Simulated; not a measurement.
Rn³⁺: atomic calculation

The Rn³⁺ ion in the configuration [Xe] 4f14 5d10 6s2 6p3 (high spin). Computed at this level: non-relativistic Kohn-Sham, PBE, spin-polarised, spherical densities, point nucleus (the in-house radial solver).

**Results in brief**

- outcome: converged
- total energy: −21868.3918 hartree
- kinetic energy: 21863.6812 hartree
- electron–nucleus energy: −51879.7481 hartree
- Hartree energy: 8537.9588 hartree
- exchange–correlation energy: −390.283719 hartree
- radius at density 0.001 e/bohr³: 3.86 bohr
- SCF iterations: 15
- hardware: 1 CPU thread, shared host

**Notes**

Relativity is left out, which matters for an atom this heavy.

**Input file**
```
Z 86
configuration [Hg] 6p3
relativity non-relativistic
functional pbe,pbe
spin polarised
nucleus point
```

Energies in input and log are in hartree, lengths in bohr.

**The program's output**
```
1s      1   1.0000       -3207.95249932
2s      1   1.0000        -547.98136201
2p      1   3.0000        -528.78629142
3s      1   1.0000        -134.55937619
3p      1   3.0000        -125.32238558
3d      1   5.0000        -108.07558570
4s      1   1.0000         -32.40697947
4p      1   3.0000         -28.26529533
4d      1   5.0000         -20.58533360
4f      1   7.0000         -10.07033904
5s      1   1.0000          -7.01674639
5p      1   3.0000          -5.53167613
5d      1   5.0000          -3.02741173
6s      1   1.0000          -1.67009862
6p      1   3.0000          -1.28859698
1s      2   1.0000       -3207.94970248
2s      2   1.0000        -547.98024670
2p      2   3.0000        -528.78410853
3s      2   1.0000        -134.55778770
3p      2   3.0000        -125.32037341
3d      2   5.0000        -108.07368875
4s      2   1.0000         -32.40391629
4p      2   3.0000         -28.26197933
4d      2   5.0000         -20.58182574
4f      2   7.0000         -10.06662691
5s      2   1.0000          -7.00789679
5p      2   3.0000          -5.52219073
5d      2   5.0000          -3.01141238
6s      2   1.0000          -1.58067492
6p      2   0.0000          -1.19585196
Etot -21868.391805646195
Ekin 21863.681206976154
Encl -51879.7480840748
Eh 8537.95879087484
Exc -390.28371942238516
err 1.400236701596388e-09
it 15
```

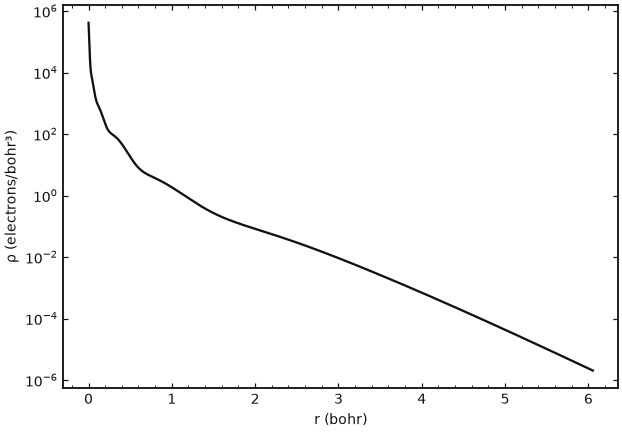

Figure 1. The electron density ρ(r) on a logarithmic scale. The density falls from 410000 electrons/bohr³ at the inner end (r = 0.00058 bohr) to 0.001 at r = 3.86 bohr, a common measure of the size of an atom or ion. At the nucleus d ln ρ/dr is −170 per bohr, near the cusp value −2Z = −172. The steps in the slope mark the shells; the radial density has its minima at 0.023, 0.091 and 0.24 bohr.

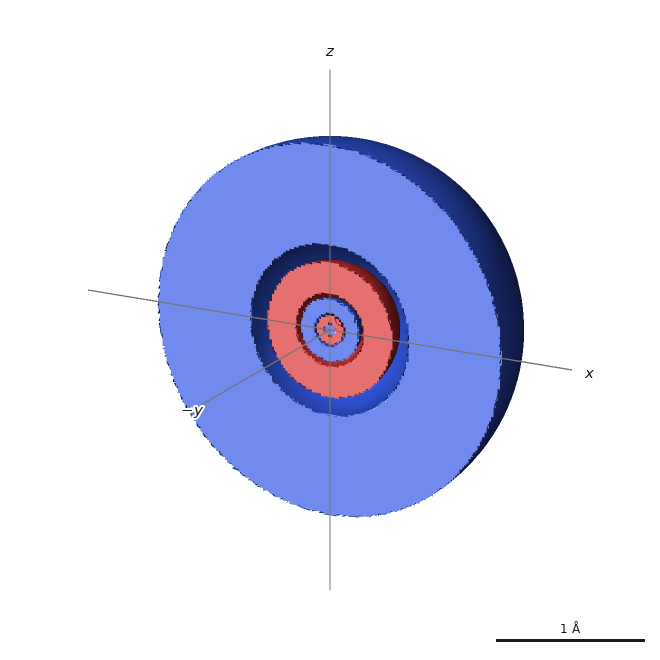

Figure 2. One occupied orbital of down spin is shown. The surface of constant |ψ| that holds about 80 % of the electron is drawn, blue where ψ is positive and red where it is negative, with the half in front of the xz plane cut away and the cut face painted. The radial function comes from the spherical calculation and is multiplied by a real spherical harmonic; the overall sign is chosen so that the largest lobe of P(r) is positive. It is 6s of down spin. It has no angular node and 5 radial nodes, at r = 0.0223, 0.0830, 0.205, 0.451 and 1.01 bohr; only the outer 3 can be made out at this scale. The outermost maximum of P² lies at 1.80 bohr, ⟨r⟩ = 1.97 bohr, 90 % of the charge lies within 2.80 bohr, and the eigenvalue is −43.0 eV, with 1 electron in the shell for this spin.

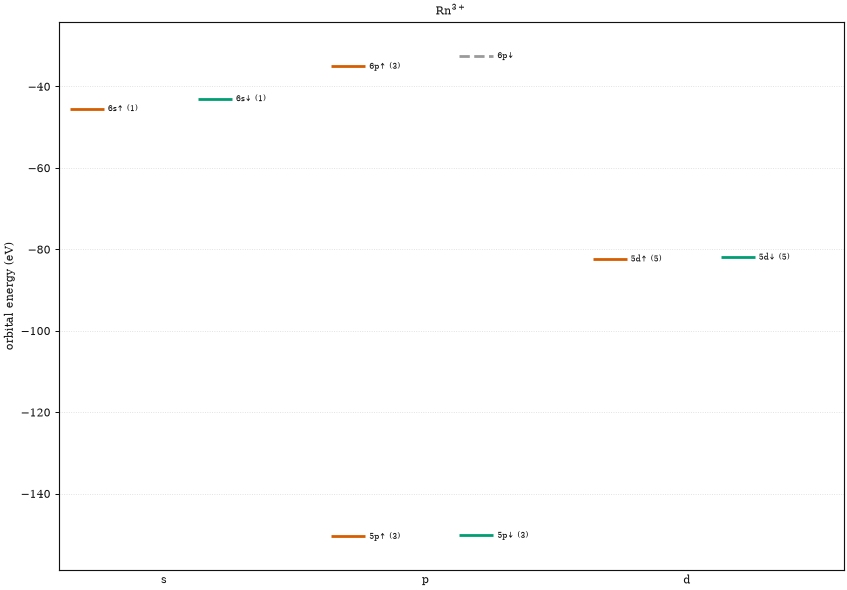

Figure 3. The outer levels are drawn by angular momentum (occupations in brackets, up spins at the left of each column and down spins at the right, empty levels dashed). The highest occupied level is 6p up at −35.1 eV. The highest 5 occupied levels, from the top down, are 6p up (−35.1 eV), 6s down (−43.0 eV), 6s up (−45.4 eV), 5d down (−81.9 eV), 5d up (−82.4 eV). The lowest empty level drawn is 6p down at −32.5 eV. The largest exchange splitting (down less up) among the shells drawn in both spins is that of 6p, 2.52 eV.

Time and hardware: the run behind this took 0.26 s of wall time on one thread (processor not recorded).
